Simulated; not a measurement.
A series of calculations on CH6Sn

## 1. Relaxation

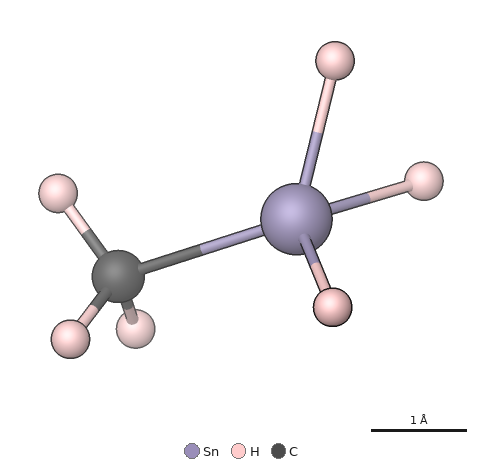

Starting structure of CH6Sn. The picture is a ball-and-stick view, seen from a free direction.

The run was meant to prepare an end point of a later path (reaction) calculation, from a guessed geometry; whether the relaxed structure still is that end point isn't judged here.

Method: RKS B3LYP/def2-SVP.

The input:
```yaml
crystal:
  periodic: [false, false, false]
  atoms:
    - { symbol: Sn, position_ang: [0.103176, -0.025133, 0.076391] }
    - { symbol: H, position_ang: [0.730378, -0.017279, 1.676611] }
    - { symbol: H, position_ang: [1.821717, 0.001417, 0.092549] }
    - { symbol: H, position_ang: [-0.637106, 1.431821, -0.41438] }
    - { symbol: C, position_ang: [-0.947563, -1.762604, -0.669722] }
    - { symbol: H, position_ang: [-1.499089, -2.252506, 0.144616] }
    - { symbol: H, position_ang: [-1.659792, -1.40548, -1.4307] }
    - { symbol: H, position_ang: [-0.247121, -2.475736, -1.125764] }
basis:
  gaussian: { orbitals: def2-SVP }
hamiltonian:
  xc: b3lyp
relax:
  f_tol: 0.03
  max_steps: 50
```

Command:
```bash
dft run input.yaml --threads 1 --pin off --max-ram 2048MiB --backend cpu --events-out ev --progress --plain --runs-dir out
```

Question: Where does the relaxation end?

Answer: The atom that moves furthest after the best rigid fit is H3 (0.56 Å). Largest moves by element: H 0.56 Å, Sn 0.14 Å, C 0.08 Å. Near-neighbour distances that change, for instance: Sn1–H4 1.706 → 1.722 Å, Sn1–C5 2.163 → 2.176 Å. Among the angles between lasting bonds that change: H2–Sn1–H3 68.1° → 108.1°, H2–Sn1–C5 120.1° → 110.7°, H2–Sn1–H4 115.0° → 108.4°. The energy falls by 84.6 kJ/mol in 3 geometry steps. The largest force component goes from 1.6 to 0.024 eV/Å. The run took 12 s on 1 thread of Arm Neoverse V2, with other jobs on the host, peak memory 0.13 GiB.

History of the run:

```tsv
step	E − E(0), kJ/mol	largest force component, eV/Å
0	0.00	1.5879
1	-52.88	0.8853
2	-78.05	0.4252
3	-84.63	0.0240
```

Final geometry:

```xyz
8

Sn    0.2187   -0.0322    0.1570
H     0.3111   -0.1112    1.8749
H     1.8248   -0.0114   -0.4649
H    -0.5541    1.4437   -0.2798
C    -0.8903   -1.7292   -0.6324
H    -1.5093   -2.1740    0.1601
H    -1.5433   -1.4016   -1.4544
H    -0.1931   -2.4895   -1.0109
```

After the run, drawn alike:

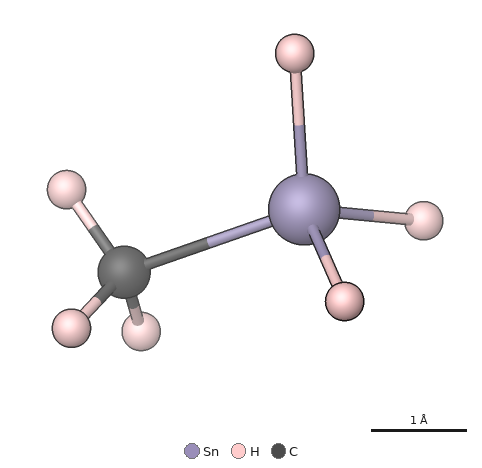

## 2. Relaxation

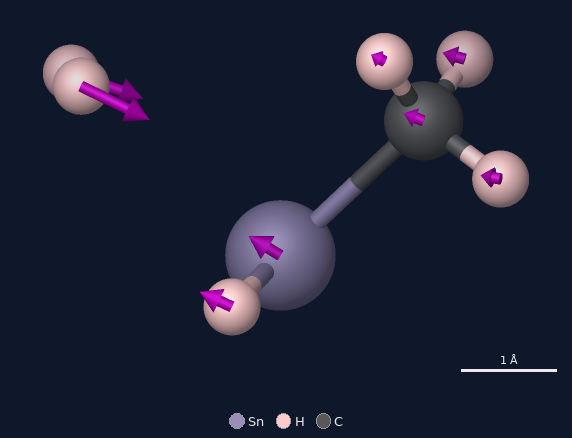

This is a relaxation of CH$_{6}$Sn. The starting structure is drawn; purple arrows show the displacements, 3 times their true length. The two geometries are superimposed by the best rigid fit.

A ball-and-stick model, seen at a tilt.

The run was meant to prepare an end point of a later path (reaction) calculation, from a guessed geometry; whether the relaxed structure still is that end point isn't judged here.

Theory: RKS B3LYP/def2-SVP.

Input
```yaml
crystal:
  periodic: [false, false, false]
  atoms:
    - { symbol: Sn, position_ang: [0.134642, 0.202679, -1.199335] }
    - { symbol: H, position_ang: [1.164311, 0.038989, 1.549167] }
    - { symbol: H, position_ang: [1.785969, -0.097865, 1.214421] }
    - { symbol: H, position_ang: [-0.934605, 1.124475, -0.091417] }
    - { symbol: C, position_ang: [-0.959875, -1.705312, -0.819356] }
    - { symbol: H, position_ang: [-1.124823, -1.891363, 0.254979] }
    - { symbol: H, position_ang: [-1.95445, -1.605943, -1.293204] }
    - { symbol: H, position_ang: [-0.44657, -2.571161, -1.265655] }
basis:
  gaussian: { orbitals: def2-SVP }
hamiltonian:
  xc: b3lyp
relax:
  f_tol: 0.03
  max_steps: 50
output:
  orbitals: {}
```

Launched with:
```bash
dft run input.yaml --threads 1 --pin off --max-ram 2048MiB --backend cpu --events-out ev --progress --plain --runs-dir out
```

Describe the change and its energy.

The largest moves after the best rigid fit, 0.27 Å, are those of H2 and H3. Largest moves by element: H 0.27 Å, Sn 0.13 Å, C 0.07 Å. Some distances before and after: Sn1–H3 2.940 → 2.565 Å, Sn1–H2 2.940 → 2.592 Å, H2–H3 0.719 → 0.768 Å. Over 3 accepted moves (5 points after the start) the energy falls by 5.50 kJ/mol. Largest force component: 1.6 eV/Å at the start, 0.011 eV/Å at the end. The line search rejected the trial steps at points 2, 3 of the run, counted from 0.

Limits of the set-up: the start holds two separate molecules, 2.9 Å apart at their closest, whose relative position is a soft coordinate and is computed without a dispersion correction.

## 3. Path

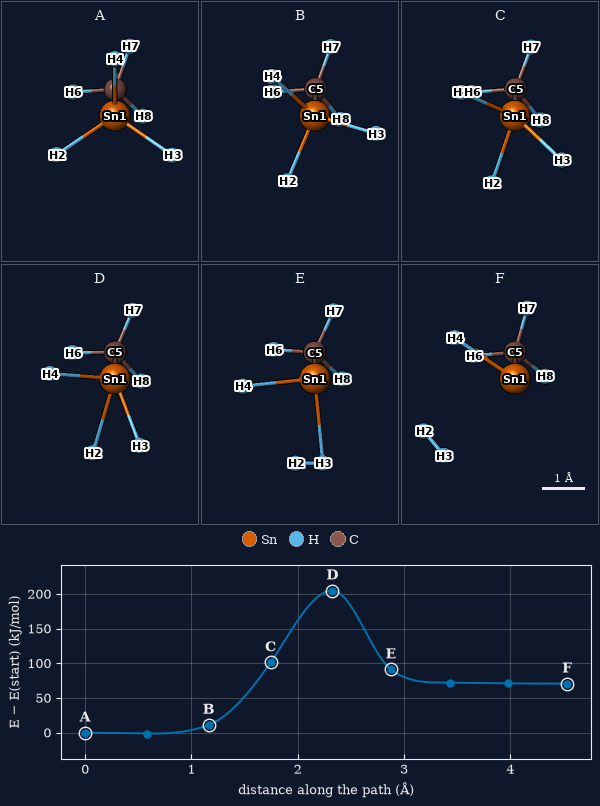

A search for the minimum-energy path of CH6Sn by the nudged elastic band. Images are numbered from 0 (start) to 8 (end). Frames A to F are images 0, 2, 3, 4, 5, 8. A ball-and-stick model, seen from a free direction.

The calculation used RKS B3LYP/def2-SVP. Run with 7 movable images; climbing image; force threshold 0.05 eV/Å; iteration limit 60; starting path through a guess of the saddle point.

### Describe the mechanism and the energy profile.

The energy climbs by 204.9 kJ/mol to image 4 and then falls by 134.2 kJ/mol, so the end point sits at +70.7 kJ/mol. Image 1 lies below both ends, at −1.3 kJ/mol, which points to an intermediate minimum that so few images don't resolve. Breaking: Sn1–H2 (1.72 → 1.93 at the top → 2.59 Å), Sn1–H3 (1.72 → 1.74 at the top → 2.56 Å). Forming: H2–H3 (2.79 → 1.38 at the top → 0.77 Å). The band is converged. At the top, the vibrational analysis gives one imaginary mode (1265i cm⁻¹), as a transition state must have.
